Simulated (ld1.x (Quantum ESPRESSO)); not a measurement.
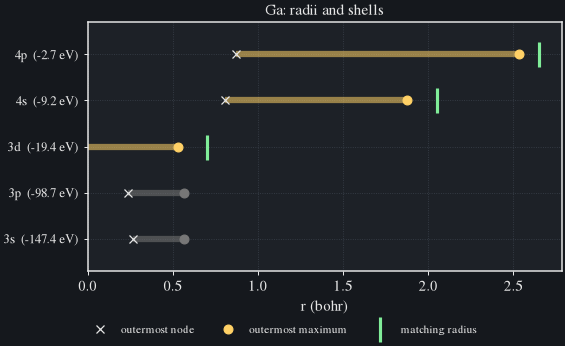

*Outer shells of the all-electron reference atom: each bar runs from the outermost node (or the nucleus) to the outermost maximum of u(r); the tick is the radius chosen for the pseudo-wave. Shells without a tick have no pseudo-wave of their own. Levels, nodes and maxima are from ld1.x, scalar-relativistic.*

- Radii against the shells: 3d: 0.70 bohr, outside the maximum; 4s: 2.05 bohr, outside the maximum; 4p: 2.65 bohr, outside the maximum. No test for ghost states or cutoffs was run on this potential, so its soundness isn't shown.

## Pseudopotential generation: Ga (part 1 of 2)

System: gallium (Ga, Z = 31), core [Ar], reference valence 3d10 4s2 4p1, valence charge 13.
Method: PAW potential, LDA (PZ), fully relativistic, made with ld1.x (Quantum ESPRESSO) 7.5.

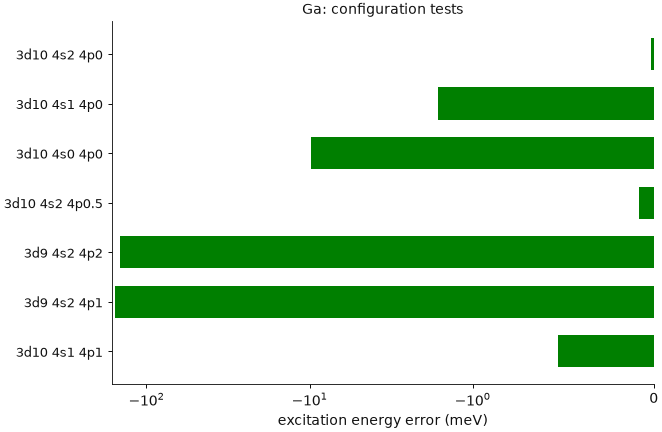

*Errors, all-electron minus pseudo, of the energies of valence configurations relative to the unpolarised reference 3d10 4s2 4p1.*

- Worst configuration: 3d9 4s2 4p1 (charge +1): the error is -156 meV on an all-electron energy of +27.96 eV relative to the reference, or 0.56 %.

These pictures come from the run below.

**The input**
```
 &input
   title='Ga', zed=31., rel=2, dft='PZ', iswitch=3,
   config='[Ar] 3d10 4s2 4p1', rel_dist='average',
   nld=5, rlderiv=2.90, eminld=-3.0, emaxld=5.0, deld=0.02
 /
 &inputp
   pseudotype=3, lpaw=.true., tm=.true., lloc=-1, rcloc=1.75,
   nlcc=.true., new_core_ps=.true., rcore=0.60,
   which_augfun='PSQ', rmatch_augfun_nc=.true.,
   file_pseudopw='Ga.UPF', file_wfcaegen='ae.wfc', file_wfcncgen='nc.wfc', file_beta='beta', file_chi='chi', file_wfcusgen='us.wfc'
 /
6
4S  1  0   2.00   0.00  1.50  2.05  0.0
4S  1  0   0.00   1.05  1.50  2.05  0.0
4P  2  1   1.00   0.00  2.20  2.65  0.0
4P  2  1   0.00   0.75  2.20  2.65  0.0
3D  3  2  10.00   0.00  0.65  0.70  0.0
3D  3  2   0.00  -0.30  0.65  0.70  0.0
 &test
   configts(1)='3d10 4s2 4p1'
 /
```

**Input of the test run**
```
 &input
   title='Ga', zed=31., rel=2, dft='PZ', iswitch=2,
   config='[Ar] 3d10 4s2 4p1', rel_dist='average'
 /
 &test
   file_pseudo='Ga.UPF', nconf=8,
   configts(1)='3d10 4s2 4p1',
   configts(2)='3d10 4s2 4p0',
   configts(3)='3d10 4s1 4p0',
   configts(4)='3d10 4s0 4p0',
   configts(5)='3d10 4s2 4p0.5',
   configts(6)='3d9 4s2 4p2',
   configts(7)='3d9 4s2 4p1',
   configts(8)='3d10 4s1 4p1'
 /
```

Run as:
```bash
ld1.x < Ga.in > Ga.out
```

**Log**
```
     Program LD1 v.7.5
     --------------------------- All-electron run ----------------------------

     Ga
     dirac relativistic calculation

     atomic number is 31.00
     dft =PZ   lsd =0 sic =0 latt =0  beta=0.20 tr2=1.0E-14
     Exchange-correlation= PZ
                           (   1   1   0   0   0   0   0)
     mesh =1205 r(mesh) = 101.09016 a.u. xmin = -7.00 dx = 0.01250
     1 Ry =  13.60569312 eV, c = 137.03599908

     n l j   nl                  e(Ry)          e(Ha)          e(eV)
     Spin orbit split results
     1 0 0.5 1S 1( 2.00)      -750.2589      -375.1294    -10207.7918
     2 0 0.5 2S 1( 2.00)       -92.5777       -46.2888     -1259.5836
     2 1 0.5 2P 1( 2.00)       -82.0483       -41.0241     -1116.3240
     2 1 1.5 2P 1( 4.00)       -80.0201       -40.0101     -1088.7291
     3 0 0.5 3S 1( 2.00)       -10.8325        -5.4163      -147.3841
     3 1 0.5 3P 1( 2.00)        -7.4290        -3.7145      -101.0769
     3 1 1.5 3P 1( 4.00)        -7.1615        -3.5807       -97.4368
     3 2 1.5 3D 1( 4.00)        -1.4461        -0.7230       -19.6750
     3 2 2.5 3D 1( 6.00)        -1.4120        -0.7060       -19.2118
     4 0 0.5 4S 1( 2.00)        -0.6742        -0.3371        -9.1731
     4 1 0.5 4P 1( 0.33)        -0.2073        -0.1036        -2.8204
     4 1 1.5 4P 1( 0.67)        -0.1983        -0.0992        -2.6985
     Averaged results
     1 0     1S 1( 2.00)      -750.2589      -375.1294    -10207.7918
     2 0     2S 1( 2.00)       -92.5777       -46.2888     -1259.5836
     2 1     2P 1( 6.00)       -80.6962       -40.3481     -1097.9274
     3 0     3S 1( 2.00)       -10.8325        -5.4163      -147.3841
     3 1     3P 1( 6.00)        -7.2507        -3.6253       -98.6502
     3 2     3D 1(10.00)        -1.4257        -0.7128       -19.3970
     4 0     4S 1( 2.00)        -0.6742        -0.3371        -9.1731
     4 1     4P 1( 1.00)        -0.2013        -0.1007        -2.7391

     final scf error:  5.8E-15 reached in  26 iterations

     Etot =   -3882.398150 Ry,   -1941.199075 Ha,  -52822.717811 eV

     Ekin =    3957.995042 Ry,    1978.997521 Ha,   53851.265918 eV
     Encl =   -9373.786805 Ry,   -4686.893403 Ha, -127536.866670 eV
     Eh   =    1678.729257 Ry,     839.364628 Ha,   22840.275104 eV
     Exc  =    -145.335643 Ry,     -72.667822 Ha,   -1977.392162 eV

     normalization and overlap integrals

     s(1S/1S) =  1.000000  <r> =   0.0487  <r2> =    0.0032  r(max) =   0.0319
     s(2S/2S) =  1.000000  <r> =   0.2180  <r2> =    0.0561  r(max) =   0.1833
     s(2P/2P) =  1.000000  <r> =   0.1885  <r2> =    0.0436  r(max) =   0.1446
     s(2P/2P) =  1.000000  <r> =   0.1920  <r2> =    0.0452  r(max) =   0.1482
     s(3S/3S) =  1.000000  <r> =   0.6530  <r2> =    0.4928  r(max) =   0.5647
     s(3P/3P) =  1.000000  <r> =   0.6726  <r2> =    0.5343  r(max) =   0.5647
     s(3P/3P) =  1.000000  <r> =   0.6835  <r2> =    0.5518  r(max) =   0.5718
     s(3D/3D) =  1.000000  <r> =   0.8074  <r2> =    0.8561  r(max) =   0.5305
     s(3D/3D) =  1.000000  <r> =   0.8139  <r2> =    0.8707  r(max) =   0.5305
     s(4S/4S) =  1.000000  <r> =   2.3306  <r2> =    6.3266  r(max) =   1.8748
     s(4P/4P) =  1.000000  <r> =   3.3286  <r2> =   13.3733  r(max) =   2.4993
     s(4P/4P) =  1.000000  <r> =   3.3961  <r2> =   13.9209  r(max) =   2.5307

     ------------------------ End of All-electron run ------------------------

     --------------------- Generating PAW atomic setup --------------------

      Generating local potential from pseudized AE potential:
      Matching radius rcloc =   1.7500

      Local pseudo, rcloc= 1.761 Estimated cut-off energy=     7.89 Ry

      Computing core charge for nlcc:

       r > 0.60 : true rho core
      Core charge pseudized with two Bessel functions
      Integrated core pseudo-charge :   9.43

     Fully relativistic calculation: |psi|^2

     Wfc 4S LC norm =  0.99994795 SC norm =  0.00005054 missing  0.00000152
     Speed at rcutus      0.595 a.u.,  v/c =  0.004344,  (v/c)^2 =  0.00001887

     Wfc 4P LC norm =  0.99997452 SC norm =  0.00002536 missing  0.00000011
     Speed at rcutus      0.441 a.u.,  v/c =  0.003216,  (v/c)^2 =  0.00001034

     Wfc 4P LC norm =  0.99997552 SC norm =  0.00002110 missing  0.00000338
     Speed at rcutus      0.440 a.u.,  v/c =  0.003213,  (v/c)^2 =  0.00001032

     Wfc 3D LC norm =  0.99965284 SC norm =  0.00034716 missing  0.00000001
     Speed at rcutus      3.888 a.u.,  v/c =  0.028370,  (v/c)^2 =  0.00080488

     Wfc 3D LC norm =  0.99965666 SC norm =  0.00034328 missing  0.00000006
     Speed at rcutus      3.888 a.u.,  v/c =  0.028371,  (v/c)^2 =  0.00080489
      Wfc-us  4S rcutus= 2.046  Estimated cut-off energy=    10.88 Ry
      Wfc-us  4S rcutus= 2.046  Estimated cut-off energy=    14.81 Ry
      Wfc-us  4P rcutus= 2.627  Estimated cut-off energy=    10.92 Ry
      Wfc-us  4P rcutus= 2.627  Estimated cut-off energy=    10.89 Ry
      Wfc-us  4P rcutus= 2.627  Estimated cut-off energy=    13.75 Ry
      Wfc-us  4P rcutus= 2.627  Estimated cut-off energy=    13.56 Ry
      Wfc-us  3D rcutus= 0.698  Estimated cut-off energy=   231.50 Ry
      Wfc-us  3D rcutus= 0.698  Estimated cut-off energy=   231.40 Ry
      Wfc-us  3D rcutus= 0.698  Estimated cut-off energy=   235.12 Ry
      Wfc-us  3D rcutus= 0.698  Estimated cut-off energy=   234.88 Ry

     Required augmentation: PSQ   radius:    2.650000

     Q pseudized with Bessel functions
     Expected ecutrho=    1025.5438 due to l1=  2   l2=  2

     Estimated PAW energy = -272.220394 Ryd

     The PAW screened D coefficients
     1.30834     1.26724     0.00000     0.00000     0.00000     0.00000
     0.00000     0.00000     0.00000     0.00000
     1.26724     1.24251     0.00000     0.00000     0.00000     0.00000
     0.00000     0.00000     0.00000     0.00000
     0.00000     0.00000     0.25563     0.00000     0.26982     0.00000
     0.00000     0.00000     0.00000     0.00000
     0.00000     0.00000     0.00000     0.24874     0.00000     0.26681
     0.00000     0.00000     0.00000     0.00000
     0.00000     0.00000     0.26982     0.00000     0.29135     0.00000
     0.00000     0.00000     0.00000     0.00000
     0.00000     0.00000     0.00000     0.26681     0.00000     0.29251
     0.00000     0.00000     0.00000     0.00000
     0.00000     0.00000     0.00000     0.00000     0.00000     0.00000
   -13.70943     0.00000    -9.60127     0.00000
     0.00000     0.00000     0.00000     0.00000     0.00000     0.00000
     0.00000   -13.56466     0.00000    -9.55427
     0.00000     0.00000     0.00000     0.00000     0.00000     0.00000
    -9.60127     0.00000    -6.75365     0.00000
     0.00000     0.00000     0.00000     0.00000     0.00000     0.00000
     0.00000    -9.55427     0.00000    -6.75716

     The PAW descreened D coefficients (US)
     0.52740     0.44782     0.00000     0.00000     0.00000     0.00000
     0.00000     0.00000     0.00000     0.00000
     0.44782     0.37732     0.00000     0.00000     0.00000     0.00000
     0.00000     0.00000     0.00000     0.00000
     0.00000     0.00000    -0.00301     0.00000    -0.04312     0.00000
     0.00000     0.00000     0.00000     0.00000
     0.00000     0.00000     0.00000     0.00126     0.00000    -0.03876
     0.00000     0.00000     0.00000     0.00000
     0.00000     0.00000    -0.04312     0.00000    -0.08268     0.00000
     0.00000     0.00000     0.00000     0.00000
     0.00000     0.00000     0.00000    -0.03876     0.00000    -0.07997
     0.00000     0.00000     0.00000     0.00000
     0.00000     0.00000     0.00000     0.00000     0.00000     0.00000
   -12.47627     0.00000    -8.69149     0.00000
     0.00000     0.00000     0.00000     0.00000     0.00000     0.00000
     0.00000   -12.33162     0.00000    -8.63789
     0.00000     0.00000     0.00000     0.00000     0.00000     0.00000
    -8.69149     0.00000    -6.08190     0.00000
     0.00000     0.00000     0.00000     0.00000     0.00000     0.00000
     0.00000    -8.63789     0.00000    -6.07561

     ------------------- End of pseudopotential generation -------------------

     --------------------------- All-electron run ----------------------------

     Ga
     dirac relativistic calculation

     atomic number is 31.00
     dft = SLA  PZ   NOGX NOGC   lsd =0 sic =0 latt =0  beta=0.20 tr2=1.0E-14
     Exchange-correlation=  SLA  PZ   NOGX NOGC
                           (   1   1   0   0   0   0   0)
     mesh =1205 r(mesh) = 101.09016 a.u. xmin = -7.00 dx = 0.01250
     1 Ry =  13.60569312 eV, c = 137.03599908

     n l j   nl                  e(Ry)          e(Ha)          e(eV)
     Spin orbit split results
     1 0 0.5 1S 1( 2.00)      -750.2589      -375.1294    -10207.7918
     2 0 0.5 2S 1( 2.00)       -92.5777       -46.2888     -1259.5836
     2 1 0.5 2P 1( 2.00)       -82.0483       -41.0241     -1116.3240
     2 1 1.5 2P 1( 4.00)       -80.0201       -40.0101     -1088.7291
     3 0 0.5 3S 1( 2.00)       -10.8325        -5.4163      -147.3841
     3 1 0.5 3P 1( 2.00)        -7.4290        -3.7145      -101.0769
     3 1 1.5 3P 1( 4.00)        -7.1615        -3.5807       -97.4368
     3 2 1.5 3D 1( 4.00)        -1.4461        -0.7230       -19.6750
     3 2 2.5 3D 1( 6.00)        -1.4120        -0.7060       -19.2118
     4 0 0.5 4S 1( 2.00)        -0.6742        -0.3371        -9.1731
     4 1 0.5 4P 1( 0.33)        -0.2073        -0.1036        -2.8204
     4 1 1.5 4P 1( 0.67)        -0.1983        -0.0992        -2.6985
     Averaged results
     1 0     1S 1( 2.00)      -750.2589      -375.1294    -10207.7918
     2 0     2S 1( 2.00)       -92.5777       -46.2888     -1259.5836
     2 1     2P 1( 6.00)       -80.6962       -40.3481     -1097.9274
     3 0     3S 1( 2.00)       -10.8325        -5.4163      -147.3841
     3 1     3P 1( 6.00)        -7.2507        -3.6253       -98.6502
     3 2     3D 1(10.00)        -1.4257        -0.7128       -19.3970
     4 0     4S 1( 2.00)        -0.6742        -0.3371        -9.1731
     4 1     4P 1( 1.00)        -0.2013        -0.1007        -2.7391

     final scf error:  5.8E-15 reached in  26 iterations

     Etot =   -3882.398150 Ry,   -1941.199075 Ha,  -52822.717811 eV

     Ekin =    3957.995042 Ry,    1978.997521 Ha,   53851.265918 eV
     Encl =   -9373.786805 Ry,   -4686.893403 Ha, -127536.866670 eV
     Eh   =    1678.729257 Ry,     839.364628 Ha,   22840.275104 eV
     Exc  =    -145.335643 Ry,     -72.667822 Ha,   -1977.392162 eV

     normalization and overlap integrals

     s(1S/1S) =  1.000000  <r> =   0.0487  <r2> =    0.0032  r(max) =   0.0319
     s(2S/2S) =  1.000000  <r> =   0.2180  <r2> =    0.0561  r(max) =   0.1833
     s(2P/2P) =  1.000000  <r> =   0.1885  <r2> =    0.0436  r(max) =   0.1446
     s(2P/2P) =  1.000000  <r> =   0.1920  <r2> =    0.0452  r(max) =   0.1482
     s(3S/3S) =  1.000000  <r> =   0.6530  <r2> =    0.4928  r(max) =   0.5647
     s(3P/3P) =  1.000000  <r> =   0.6726  <r2> =    0.5343  r(max) =   0.5647
     s(3P/3P) =  1.000000  <r> =   0.6835  <r2> =    0.5518  r(max) =   0.5718
     s(3D/3D) =  1.000000  <r> =   0.8074  <r2> =    0.8561  r(max) =   0.5305
     s(3D/3D) =  1.000000  <r> =   0.8139  <r2> =    0.8707  r(max) =   0.5305
     s(4S/4S) =  1.000000  <r> =   2.3306  <r2> =    6.3266  r(max) =   1.8748
     s(4P/4P) =  1.000000  <r> =   3.3286  <r2> =   13.3733  r(max) =   2.4993
     s(4P/4P) =  1.000000  <r> =   3.3961  <r2> =   13.9209  r(max) =   2.5307

     ------------------------ End of All-electron run ------------------------

     Computing logarithmic derivative in   2.88574
     Computing logarithmic derivative in   2.88574
     Computing the partial wave expansion
     R is outside the sphere for l=    0 j= 0.50
     R is outside the sphere for l=    0 j= 0.50
     R is outside the sphere for l=    1 j= 0.50
     R is outside the sphere for l=    1 j= 0.50
     R is outside the sphere for l=    1 j= 1.50
     R is outside the sphere for l=    1 j= 1.50
     R is outside the sphere for l=    2 j= 1.50
     R is outside the sphere for l=    2 j= 1.50
     R is outside the sphere for l=    2 j= 2.50
     R is outside the sphere for l=    2 j= 2.50

     ---------------------- Testing the pseudopotential ----------------------

     Ga
     dirac relativistic calculation

     atomic number is 31.00   valence charge is 13.00
     dft = SLA  PZ   NOGX NOGC   lsd =0 sic =0 latt =0  beta=0.20 tr2=1.0E-14
     mesh =1205 r(mesh) = 101.09016 xmin = -7.00 dx = 0.01250

     n l  j  nl             e AE (Ry)       e PS (Ry)    De AE-PS (Ry)
     3 2 1.5 3D   1( 4.00)       -1.44608       -1.44609        0.00000
     3 2 2.5 3D   1( 6.00)       -1.41204       -1.41204        0.00000
     1 0 0.5 4S   1( 2.00)       -0.67421       -0.67421        0.00000
     2 1 0.5 4P   1( 0.33)       -0.20729       -0.20729       -0.00000
     2 1 1.5 4P   1( 0.67)       -0.19833       -0.19833        0.00000

     eps = 5.6E-16  iter =  4

     Etot =   -3882.398150 Ry,   -1941.199075 Ha,  -52822.717811 eV
     Etotps =  -272.220406 Ry,    -136.110203 Ha,   -3703.747306 eV

     Ekin =     269.442203 Ry,     134.721101 Ha,    3665.947923 eV
     Encl =    -541.975178 Ry,    -270.987589 Ha,   -7373.947947 eV
     Ehrt =     145.648209 Ry,      72.824105 Ha,    1981.644839 eV
     Ecxc =    -145.335640 Ry,     -72.667820 Ha,   -1977.392121 eV
     (Ecc =     -21.082222 Ry,     -10.541111 Ha,    -286.838237 eV)

     ---------------------- End of pseudopotential test ----------------------
```

**Output of the test run (extracts)**
```
     ---------------------- Testing the pseudopotential ----------------------

     Ga
     dirac relativistic calculation

     atomic number is 31.00   valence charge is 13.00
     dft =SLA  PZ   NOGX NOGC   lsd =0 sic =0 latt =0  beta=0.20 tr2=1.0E-14
     mesh =1205 r(mesh) = 101.09016 xmin = -7.00 dx = 0.01250

     n l  j  nl             e AE (Ry)       e PS (Ry)    De AE-PS (Ry)
     3 2 1.5 3D   1( 4.00)       -1.44608       -1.44609        0.00000
     3 2 2.5 3D   1( 6.00)       -1.41204       -1.41204        0.00000
     1 0 0.5 4S   1( 2.00)       -0.67421       -0.67421        0.00000
     2 1 0.5 4P   1( 0.33)       -0.20729       -0.20729       -0.00000
     2 1 1.5 4P   1( 0.67)       -0.19833       -0.19833        0.00000

     eps = 5.8E-16  iter =  4

     Etot =   -3882.398150 Ry,   -1941.199075 Ha,  -52822.717811 eV
     Etotps =  -272.220406 Ry,    -136.110203 Ha,   -3703.747306 eV

     Ekin =     269.442203 Ry,     134.721101 Ha,    3665.947923 eV
     Encl =    -541.975178 Ry,    -270.987589 Ha,   -7373.947947 eV
     Ehrt =     145.648209 Ry,      72.824105 Ha,    1981.644839 eV
     Ecxc =    -145.335640 Ry,     -72.667820 Ha,   -1977.392121 eV
     (Ecc =     -21.082222 Ry,     -10.541111 Ha,    -286.838237 eV)

     ---------------------- End of pseudopotential test ----------------------

     ---------------------- Testing the pseudopotential ----------------------

     Ga
     dirac relativistic calculation

     atomic number is 31.00   valence charge is 13.00
     dft =SLA  PZ   NOGX NOGC   lsd =0 sic =0 latt =0  beta=0.20 tr2=1.0E-14
     mesh =1205 r(mesh) = 101.09016 xmin = -7.00 dx = 0.01250

     n l  j  nl             e AE (Ry)       e PS (Ry)    De AE-PS (Ry)
     3 2 1.5 3D   1( 4.00)       -2.05994       -2.05977       -0.00017
     3 2 2.5 3D   1( 6.00)       -2.02583       -2.02566       -0.00016
     1 0 0.5 4S   1( 2.00)       -1.22428       -1.22430        0.00002
     2 1 0.5 4P   1( 0.00)       -0.69279       -0.69279        0.00001
     2 1 1.5 4P   1( 0.00)       -0.67960       -0.67960        0.00001

     eps = 4.2E-16  iter =  9

     Etot =   -3881.965235 Ry,   -1940.982617 Ha,  -52816.827701 eV
     Etotps =  -271.787490 Ry,    -135.893745 Ha,   -3697.857181 eV
     dEtot_ae =       0.432915 Ry
     dEtot_ps =       0.432916 Ry,   Delta E=      -0.000001 Ry

     Ekin =     269.076538 Ry,     134.538269 Ha,    3660.972799 eV
     Encl =    -533.972098 Ry,    -266.986049 Ha,   -7265.060506 eV
     Ehrt =     138.064100 Ry,      69.032050 Ha,    1878.457780 eV
     Ecxc =    -144.956030 Ry,     -72.478015 Ha,   -1972.227254 eV
     (Ecc =     -21.082222 Ry,     -10.541111 Ha,    -286.838237 eV)

     ---------------------- End of pseudopotential test ----------------------

     ---------------------- Testing the pseudopotential ----------------------

     Ga
     dirac relativistic calculation

     atomic number is 31.00   valence charge is 13.00
     dft =SLA  PZ   NOGX NOGC   lsd =0 sic =0 latt =0  beta=0.20 tr2=1.0E-14
     mesh =1205 r(mesh) = 101.09016 xmin = -7.00 dx = 0.01250

     n l  j  nl             e AE (Ry)       e PS (Ry)    De AE-PS (Ry)
     3 2 1.5 3D   1( 4.00)       -2.94083       -2.94105        0.00023
     3 2 2.5 3D   1( 6.00)       -2.90644       -2.90668        0.00024
     1 0 0.5 4S   1( 1.00)       -1.94584       -1.94611        0.00027
     2 1 0.5 4P   1( 0.00)       -1.33816       -1.33831        0.00015
     2 1 1.5 4P   1( 0.00)       -1.31972       -1.31987        0.00015

     eps = 6.3E-15  iter =  9

     Etot =   -3880.384794 Ry,   -1940.192397 Ha,  -52795.324703 eV
     Etotps =  -270.206930 Ry,    -135.103465 Ha,   -3676.352567 eV
     dEtot_ae =       2.013356 Ry
     dEtot_ps =       2.013476 Ry,   Delta E=      -0.000120 Ry

     Ekin =     267.509148 Ry,     133.754574 Ha,    3639.647380 eV
     Encl =    -521.356270 Ry,    -260.678135 Ha,   -7093.413422 eV
     Ehrt =     128.003101 Ry,      64.001551 Ha,    1741.570914 eV
     Ecxc =    -144.362909 Ry,     -72.181455 Ha,   -1964.157439 eV
     (Ecc =     -21.082222 Ry,     -10.541111 Ha,    -286.838237 eV)

     ---------------------- End of pseudopotential test ----------------------
```

(Continued in part 2.) Outcome of the run: generated.

Timing: the run behind this took 2.2 s of wall time on one thread (processor not recorded).
